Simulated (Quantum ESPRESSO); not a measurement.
# Carriers in CdF2 (invented, CdI2 type), part 4 of 5

How do electrons and holes move in CdF2 (invented, CdI2 type)? Find the band edges, their curvature and the transport coefficients against doping.

Quantum ESPRESSO 7.5; DFT PBE, scalar-relativistic, plane waves, GBRV ultrasoft pseudopotentials.

So far, gap on the ground-state mesh (eV): step 2 (a first look on a coarse mesh) 3.17; step 3 (relaxation) 3.25. The relaxed cell has a = 3.547, c = 4.636 Å (conventional setting).

## 5. Band mesh and path

A mesh of 18×18×10 points at fixed density shows where the extrema lie and feeds the interpolation.

The input, nscf.in:

```
&control
  verbosity = 'high'
   calculation = 'nscf'
   prefix = 'x'
   outdir = './tmp'
   pseudo_dir = './pseudo'
/
&system
  nbnd = 22
   ibrav = 0
   nat = 3
   ntyp = 2
   ecutwfc = 45.0
   ecutrho = 270.0
   occupations = 'fixed'
/
&electrons
  diago_full_acc = .true.
  diago_thr_init = 1.0d-9
   conv_thr = 1.0d-12
   mixing_beta = 0.7
   electron_maxstep = 100
/
ATOMIC_SPECIES
 Cd    112.4140  Cd.upf
 F      18.9984  F.upf
CELL_PARAMETERS angstrom
     3.546731474    0.000000000    0.000000000
    -1.773365737    3.071559557    0.000000000
     0.000000000    0.000000000    4.636120192
ATOMIC_POSITIONS crystal
 Cd     0.000000000   0.000000000   0.000000000
 F      0.333333333   0.666666667   0.216182014
 F      0.666666667   0.333333333   0.783817986
K_POINTS automatic
 18 18 10 0 0 0
```

Launch:

```
> OMP_NUM_THREADS=1 mpirun -n 4 pw.x -nk 4 -in nscf.in > nscf.out
```

What it wrote:

```text
[banner, memory and clock lines left out]
Program PWSCF v.7.5

     Atomic positions and unit cell read from directory:
     ./tmp/x.save/

     Message from routine setup:
     using ibrav=0 with symmetry is DISCOURAGED, use correct ibrav instead

     G-vector sticks info

     bravais-lattice index     =            0
     lattice parameter (alat)  =       6.7024  a.u.
     unit-cell volume          =     340.8306 (a.u.)^3
     number of atoms/cell      =            3
     number of atomic types    =            2
     number of electrons       =        26.00
     number of Kohn-Sham states=           22
     kinetic-energy cutoff     =      45.0000  Ry
     charge density cutoff     =     270.0000  Ry
     Exchange-correlation=  SLA  PW   PBX  PBC
                           (   1   4   3   4   0   0   0)

     celldm(1)=   6.702351  celldm(2)=   0.000000  celldm(3)=   0.000000
     celldm(4)=   0.000000  celldm(5)=   0.000000  celldm(6)=   0.000000

     crystal axes: (cart. coord. in units of alat)
               a(1) = (   1.000000   0.000000   0.000000 )
               a(2) = (  -0.500000   0.866025   0.000000 )
               a(3) = (   0.000000   0.000000   1.307153 )

     reciprocal axes: (cart. coord. in units 2 pi/alat)
               b(1) = (  1.000000  0.577350 -0.000000 )
               b(2) = (  0.000000  1.154701  0.000000 )
               b(3) = (  0.000000 -0.000000  0.765021 )

     PseudoPot. # 1 for Cd read from file:
     ./pseudo/Cd.upf
     Pseudo is Ultrasoft + core correction, Zval = 12.0
     Using radial grid of  889 points,  6 beta functions with:
                l(1) =   0
                l(2) =   0
                l(3) =   1
                l(4) =   1
                l(5) =   2
                l(6) =   2
     Q(r) pseudized with  6 coefficients,  rinner =    1.000   1.000   1.000
                                                       1.000   1.000

     PseudoPot. # 2 for F  read from file:
     ./pseudo/F.upf
     Pseudo is Ultrasoft, Zval =  7.0
     Using radial grid of  799 points,  4 beta functions with:
                l(1) =   0
                l(2) =   0
                l(3) =   1
                l(4) =   1
     Q(r) pseudized with  8 coefficients,  rinner =    0.950   0.950   0.950

     atomic species   valence    mass     pseudopotential
     Cd               12.00   112.41400     Cd( 1.00)
     F                 7.00    18.99840     F ( 1.00)

     12 Sym. Ops., with inversion, found

   Cartesian axes

     site n.     atom                  positions (alat units)
         1        Cd     tau(   1) = (   0.0000000   0.0000000   0.0000000  )
         2        F      tau(   2) = (  -0.0000000   0.5773503   0.2825829  )
         3        F      tau(   3) = (   0.5000000   0.2886751   1.0245699  )

   Crystallographic axes

     site n.     atom                  positions (cryst. coord.)
         1        Cd     tau(   1) = (  0.0000000  0.0000000  0.0000000  )
         2        F      tau(   2) = (  0.3333333  0.6666667  0.2161820  )
         3        F      tau(   3) = (  0.6666667  0.3333333  0.7838180  )

     number of k points=   330
                       cart. coord. in units 2pi/alat
        k(    1) = (   0.0000000   0.0000000   0.0000000), wk =   0.0006173
        k(    2) = (   0.0000000   0.0000000   0.0765021), wk =   0.0012346
        k(    3) = (   0.0000000   0.0000000   0.1530043), wk =   0.0012346
        k(    4) = (   0.0000000   0.0000000   0.2295064), wk =   0.0012346
        k(    5) = (   0.0000000   0.0000000   0.3060086), wk =   0.0012346
        k(    6) = (   0.0000000   0.0000000  -0.3825107), wk =   0.0006173
        [...]

                       cryst. coord.
        k(    1) = (   0.0000000   0.0000000   0.0000000), wk =   0.0006173
        k(    2) = (   0.0000000   0.0000000   0.1000000), wk =   0.0012346
        k(    3) = (   0.0000000   0.0000000   0.2000000), wk =   0.0012346
        k(    4) = (   0.0000000   0.0000000   0.3000000), wk =   0.0012346
        k(    5) = (   0.0000000   0.0000000   0.4000000), wk =   0.0012346
        k(    6) = (   0.0000000   0.0000000  -0.5000000), wk =   0.0006173
        [...]

     Dense  grid:    25539 G-vectors     FFT dimensions: (  36,  36,  45)

     Smooth grid:    13867 G-vectors     FFT dimensions: (  30,  30,  40)

     Dynamical RAM for                 wfc:       0.58 MB

     Dynamical RAM for     wfc (w. buffer):       0.58 MB

     Dynamical RAM for           str. fact:       0.78 MB

     Dynamical RAM for           local pot:       0.00 MB

     Dynamical RAM for          nlocal pot:       0.90 MB

     Dynamical RAM for                qrad:       2.64 MB

     Dynamical RAM for          rho,v,vnew:       2.50 MB

     Dynamical RAM for           G-vectors:       1.57 MB

     Dynamical RAM for          h,s,v(r/c):       0.09 MB

     Dynamical RAM for          <psi|beta>:       0.01 MB

     Dynamical RAM for                 psi:       1.17 MB

     Dynamical RAM for                hpsi:       1.17 MB

     Dynamical RAM for                spsi:       1.17 MB

     Dynamical RAM for      wfcinit/wfcrot:       1.18 MB

     Dynamical RAM for           addusdens:      18.61 MB

     The potential is recalculated from file :
     ./tmp/x.save/charge-density

     negative rho (up, down):  2.247E-02 0.000E+00
     Starting wfcs are   17 randomized atomic wfcs +    5 random wfcs

     Band Structure Calculation
     Davidson diagonalization with overlap

     Computing kpt #:     1  of    83 on this pool

     Computing kpt #:     2  of    83 on this pool

     Computing kpt #:     3  of    83 on this pool

     Computing kpt #:     4  of    83 on this pool

     Computing kpt #:     5  of    83 on this pool

     Computing kpt #:     6  of    83 on this pool

     Computing kpt #:     7  of    83 on this pool

     Computing kpt #:     8  of    83 on this pool

     Computing kpt #:     9  of    83 on this pool

     Computing kpt #:    10  of    83 on this pool

     Computing kpt #:    11  of    83 on this pool

     Computing kpt #:    12  of    83 on this pool

     Computing kpt #:    13  of    83 on this pool

     Computing kpt #:    14  of    83 on this pool

     Computing kpt #:    15  of    83 on this pool

     Computing kpt #:    16  of    83 on this pool

[...]
Computing kpt #:    76  of    83 on this pool

     Computing kpt #:    77  of    83 on this pool

     Computing kpt #:    78  of    83 on this pool

     Computing kpt #:    79  of    83 on this pool

     Computing kpt #:    80  of    83 on this pool

     Computing kpt #:    81  of    83 on this pool

     Computing kpt #:    82  of    83 on this pool

     Computing kpt #:    83  of    83 on this pool

     ethr =  1.00E-09,  avg # of iterations = 36.5

     End of band structure calculation

          k = 0.0000 0.0000 0.0000 (  1729 PWs)   bands (ev):

   -18.5715 -18.0641  -3.7800  -3.7800  -3.4345  -2.8040  -2.8040   0.0144
     0.4950   0.4950   1.1298   1.6199   1.6199   4.9344  10.8067  14.5291
    16.5025  16.5025  21.1097  21.5426  22.1369  22.1369

          k = 0.0000 0.0000 0.0765 (  1729 PWs)   bands (ev):

   -18.5664 -18.0695  -3.7794  -3.7794  -3.4240  -2.8046  -2.8046   0.0196
     0.4898   0.4898   1.0691   1.6258   1.6258   5.0405  10.5755  14.8096
    16.5174  16.5174  21.0455  21.7079  21.9883  21.9883

          k = 0.0000 0.0000 0.1530 (  1723 PWs)   bands (ev):

   -18.5524 -18.0843  -3.7778  -3.7778  -3.3962  -2.8060  -2.8060   0.0362
     0.4762   0.4762   0.9145   1.6410   1.6410   5.3277  10.0346  15.5018
    16.5578  16.5578  20.9879  21.6516  21.6516  22.0282

          k = 0.0000 0.0000 0.2295 (  1723 PWs)   bands (ev):

   -18.5338 -18.1038  -3.7758  -3.7758  -3.3608  -2.8077  -2.8077   0.0666
     0.4598   0.4598   0.7257   1.6594   1.6594   5.7194   9.4119  16.3802
    16.6110  16.6110  20.9943  21.2994  21.2994  22.3323

     [... levels at further points cut ...]
          k =-0.2778 0.5453-0.3060 (  1733 PWs)   bands (ev):

   -18.2573 -18.2366  -3.2861  -3.2269  -2.8987  -2.8487  -2.7621  -1.1765
    -0.3050  -0.1730   0.1684   1.4411   1.5235   9.4564  11.7421  12.7051
    13.6599  15.4573  16.2433  21.1019  22.6140  23.4089

     highest occupied, lowest unoccupied level (ev):     1.6794    4.9344

     XML data file, pseudopotentials, collected wavefunctions
```

The job ended after 34 s (4 MPI ranks of Arm Neoverse V2, shared host; peak memory 0.09 GiB).

Numbers from this step:

```yaml
gap_on_the_band_mesh: 3.255 eV
```

## 6. Bands along a path

The levels are followed along a path through the zone.

A path through the symmetry points, for the eye.

bands.in, as its differences from nscf.in of step 5:

```diff
@@ -2,3 +2,3 @@
   verbosity = 'high'
-   calculation = 'nscf'
+   calculation = 'bands'
    prefix = 'x'
@@ -34,3 +34,12 @@
  F      0.666666667   0.333333333   0.783817986
-K_POINTS automatic
- 18 18 10 0 0 0
+K_POINTS crystal
+ 75
+   0.000000000  0.000000000  0.000000000 1
+   0.062500000  0.000000000  0.000000000 1
+   0.125000000  0.000000000  0.000000000 1
+   0.187500000  0.000000000  0.000000000 1
+   0.250000000  0.000000000  0.000000000 1
+   0.312500000  0.000000000  0.000000000 1
+   0.375000000  0.000000000  0.000000000 1
+   0.437500000  0.000000000  0.000000000 1
+      [... 67 more points cut here ...]
```

Launch:

```
> OMP_NUM_THREADS=1 mpirun -n 4 pw.x -nk 4 -in bands.in > bands.out
```

What it wrote:

```text
[banner, memory and clock lines left out]
Program PWSCF v.7.5

     Atomic positions and unit cell read from directory:
     ./tmp/x.save/

     Message from routine setup:
     using ibrav=0 with symmetry is DISCOURAGED, use correct ibrav instead

     G-vector sticks info

     bravais-lattice index     =            0
     lattice parameter (alat)  =       6.7024  a.u.
     unit-cell volume          =     340.8306 (a.u.)^3
     number of atoms/cell      =            3
     number of atomic types    =            2
     number of electrons       =        26.00
     number of Kohn-Sham states=           22
     kinetic-energy cutoff     =      45.0000  Ry
     charge density cutoff     =     270.0000  Ry
     Exchange-correlation=  SLA  PW   PBX  PBC
                           (   1   4   3   4   0   0   0)

     celldm(1)=   6.702351  celldm(2)=   0.000000  celldm(3)=   0.000000
     celldm(4)=   0.000000  celldm(5)=   0.000000  celldm(6)=   0.000000

     crystal axes: (cart. coord. in units of alat)
               a(1) = (   1.000000   0.000000   0.000000 )
               a(2) = (  -0.500000   0.866025   0.000000 )
               a(3) = (   0.000000   0.000000   1.307153 )

     reciprocal axes: (cart. coord. in units 2 pi/alat)
               b(1) = (  1.000000  0.577350 -0.000000 )
               b(2) = (  0.000000  1.154701  0.000000 )
               b(3) = (  0.000000 -0.000000  0.765021 )

     PseudoPot. # 1 for Cd read from file:
     ./pseudo/Cd.upf
     Pseudo is Ultrasoft + core correction, Zval = 12.0
     Using radial grid of  889 points,  6 beta functions with:
                l(1) =   0
                l(2) =   0
                l(3) =   1
                l(4) =   1
                l(5) =   2
                l(6) =   2
     Q(r) pseudized with  6 coefficients,  rinner =    1.000   1.000   1.000
                                                       1.000   1.000

     PseudoPot. # 2 for F  read from file:
     ./pseudo/F.upf
     Pseudo is Ultrasoft, Zval =  7.0
     Using radial grid of  799 points,  4 beta functions with:
                l(1) =   0
                l(2) =   0
                l(3) =   1
                l(4) =   1
     Q(r) pseudized with  8 coefficients,  rinner =    0.950   0.950   0.950

     atomic species   valence    mass     pseudopotential
     Cd               12.00   112.41400     Cd( 1.00)
     F                 7.00    18.99840     F ( 1.00)

     12 Sym. Ops., with inversion, found

   Cartesian axes

     site n.     atom                  positions (alat units)
         1        Cd     tau(   1) = (   0.0000000   0.0000000   0.0000000  )
         2        F      tau(   2) = (  -0.0000000   0.5773503   0.2825829  )
         3        F      tau(   3) = (   0.5000000   0.2886751   1.0245699  )

   Crystallographic axes

     site n.     atom                  positions (cryst. coord.)
         1        Cd     tau(   1) = (  0.0000000  0.0000000  0.0000000  )
         2        F      tau(   2) = (  0.3333333  0.6666667  0.2161820  )
         3        F      tau(   3) = (  0.6666667  0.3333333  0.7838180  )

     number of k points=    75
                       cart. coord. in units 2pi/alat
        k(    1) = (   0.0000000   0.0000000   0.0000000), wk =   0.0266667
        k(    2) = (   0.0625000   0.0360844   0.0000000), wk =   0.0266667
        k(    3) = (   0.1250000   0.0721688   0.0000000), wk =   0.0266667
        k(    4) = (   0.1875000   0.1082532   0.0000000), wk =   0.0266667
        k(    5) = (   0.2500000   0.1443376   0.0000000), wk =   0.0266667
        k(    6) = (   0.3125000   0.1804220   0.0000000), wk =   0.0266667
        [...]

                       cryst. coord.
        k(    1) = (   0.0000000   0.0000000   0.0000000), wk =   0.0266667
        k(    2) = (   0.0625000   0.0000000   0.0000000), wk =   0.0266667
        k(    3) = (   0.1250000   0.0000000   0.0000000), wk =   0.0266667
        k(    4) = (   0.1875000   0.0000000   0.0000000), wk =   0.0266667
        k(    5) = (   0.2500000   0.0000000   0.0000000), wk =   0.0266667
        k(    6) = (   0.3125000  -0.0000000   0.0000000), wk =   0.0266667
        [...]

     Dense  grid:    25539 G-vectors     FFT dimensions: (  36,  36,  45)

     Smooth grid:    13867 G-vectors     FFT dimensions: (  30,  30,  40)

     Dynamical RAM for                 wfc:       0.58 MB

     Dynamical RAM for     wfc (w. buffer):       0.58 MB

     Dynamical RAM for           str. fact:       0.78 MB

     Dynamical RAM for           local pot:       0.00 MB

     Dynamical RAM for          nlocal pot:       0.90 MB

     Dynamical RAM for                qrad:       2.64 MB

     Dynamical RAM for          rho,v,vnew:       2.50 MB

     Dynamical RAM for           G-vectors:       1.57 MB

     Dynamical RAM for          h,s,v(r/c):       0.09 MB

     Dynamical RAM for          <psi|beta>:       0.01 MB

     Dynamical RAM for                 psi:       1.17 MB

     Dynamical RAM for                hpsi:       1.17 MB

     Dynamical RAM for                spsi:       1.17 MB

     Dynamical RAM for      wfcinit/wfcrot:       1.18 MB

     Dynamical RAM for           addusdens:      18.61 MB

     The potential is recalculated from file :
     ./tmp/x.save/charge-density

     negative rho (up, down):  2.247E-02 0.000E+00
     Starting wfcs are   17 randomized atomic wfcs +    5 random wfcs

     Band Structure Calculation
     Davidson diagonalization with overlap

     Computing kpt #:     1  of    19 on this pool

     Computing kpt #:     2  of    19 on this pool

     Computing kpt #:     3  of    19 on this pool

     Computing kpt #:     4  of    19 on this pool

     Computing kpt #:     5  of    19 on this pool

     Computing kpt #:     6  of    19 on this pool

     Computing kpt #:     7  of    19 on this pool

     Computing kpt #:     8  of    19 on this pool

     Computing kpt #:     9  of    19 on this pool

     Computing kpt #:    10  of    19 on this pool

     Computing kpt #:    11  of    19 on this pool

     Computing kpt #:    12  of    19 on this pool

     Computing kpt #:    13  of    19 on this pool

     Computing kpt #:    14  of    19 on this pool

     Computing kpt #:    15  of    19 on this pool

     Computing kpt #:    16  of    19 on this pool

     Computing kpt #:    17  of    19 on this pool

     Computing kpt #:    18  of    19 on this pool

     Computing kpt #:    19  of    19 on this pool

     ethr =  1.00E-09,  avg # of iterations = 35.4

     End of band structure calculation

          k = 0.0000 0.0000 0.0000 (  1729 PWs)   bands (ev):

   -18.5715 -18.0641  -3.7800  -3.7800  -3.4345  -2.8040  -2.8040   0.0144
     0.4950   0.4950   1.1298   1.6199   1.6199   4.9344  10.8067  14.5291
    16.5025  16.5025  21.1097  21.5426  22.1369  22.1369

          k = 0.0625 0.0361 0.0000 (  1733 PWs)   bands (ev):

   -18.5631 -18.0680  -3.7617  -3.7556  -3.4168  -2.8165  -2.8097  -0.0432
     0.4654   0.4792   1.1295   1.5802   1.6141   5.0641  10.9046  14.5201
    16.1747  16.5162  20.6634  21.4566  22.2027  23.0883

          k = 0.1250 0.0722 0.0000 (  1729 PWs)   bands (ev):

   -18.5389 -18.0792  -3.7100  -3.6851  -3.3660  -2.8519  -2.8231  -0.2015
     0.3962   0.4275   1.1152   1.4748   1.6024   5.4261  11.1861  14.4386
    15.5000  16.5525  19.6315  21.8663  22.3927  23.1848

          k = 0.1875 0.1083 0.0000 (  1721 PWs)   bands (ev):

   -18.5016 -18.0969  -3.6347  -3.5789  -3.2874  -2.9029  -2.8345  -0.4100
     0.3023   0.3322   1.0343   1.3715   1.5968   5.9585  11.6182  14.0087
    15.0753  16.5989  18.6886  21.0914  22.4331  22.8534

     [... levels at further points cut ...]
          k = 0.3333 0.5774 0.0000 (  1773 PWs)   bands (ev):

   -18.2472 -18.2472  -3.2243  -3.2243  -2.8542  -2.8542  -2.8300  -1.3960
     0.0076   0.0076   0.2676   1.2266   1.2266   9.2346  12.4476  12.4476
    14.5199  15.9628  17.7632  17.7632  20.3097  20.3097

     XML data file, pseudopotentials, collected wavefunctions
```

The job ended after 8.3 s (4 MPI ranks; peak memory 0.09 GiB).

The electronic bands at the labelled points (eV, zero at the Fermi or highest occupied level of the dense run; v1 is the highest filled band, c1 the lowest empty one):

| point | v4 | v3 | v2 | v1 | c1 | c2 |
| --- | --- | --- | --- | --- | --- | --- |
| Γ | -1.18 | -0.55 | -0.06 | -0.06 | 3.25 | 9.13 |
| M | -1.99 | -1.24 | -0.33 | 0.00 | 7.17 | 9.03 |
| K | -1.67 | -1.41 | -0.45 | -0.45 | 7.55 | 10.77 |
| Γ | -1.18 | -0.55 | -0.06 | -0.06 | 3.25 | 9.13 |
| A | -1.24 | -1.19 | 0.00 | 0.00 | 4.59 | 6.98 |
| L | -1.87 | -0.92 | -0.36 | -0.10 | 7.43 | 9.14 |
| H | -1.90 | -1.65 | -0.17 | -0.17 | 7.89 | 9.97 |
| A | -1.24 | -1.19 | 0.00 | 0.00 | 4.59 | 6.98 |
| jump to L | -1.87 | -0.92 | -0.36 | -0.10 | 7.43 | 9.14 |
| M | -1.99 | -1.24 | -0.33 | 0.00 | 7.17 | 9.03 |
| jump to H | -1.90 | -1.65 | -0.17 | -0.17 | 7.89 | 9.97 |
| K | -1.67 | -1.41 | -0.45 | -0.45 | 7.55 | 10.77 |

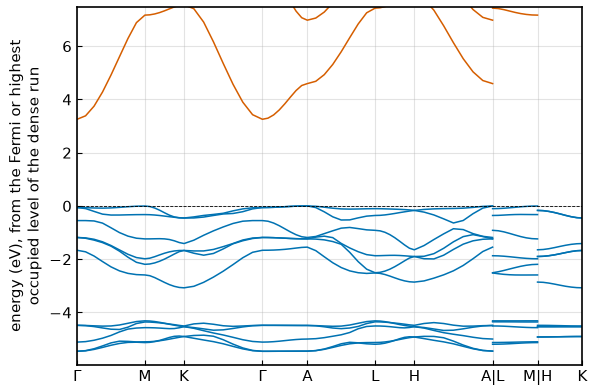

Electronic bands along the path; lines of filled and empty bands in two colours.

On this path the gap is indirect, 3.25 eV, with the valence top at A and the conduction bottom at Γ. The least direct gap is 3.31 eV.

[end of part 4 of 5]

[Launcher and loader lines and one remark on files are left out of these logs.]

[Logs are printed without paths, hosts, clocks, repeated set-up lines and the standing remarks that a program may print on its own settings, such as how far it seeks lower states.]

[Hosts, paths, dates, database ids (printed as entryN), source tags and the programs' standing remarks are cut or masked in the printed files.]
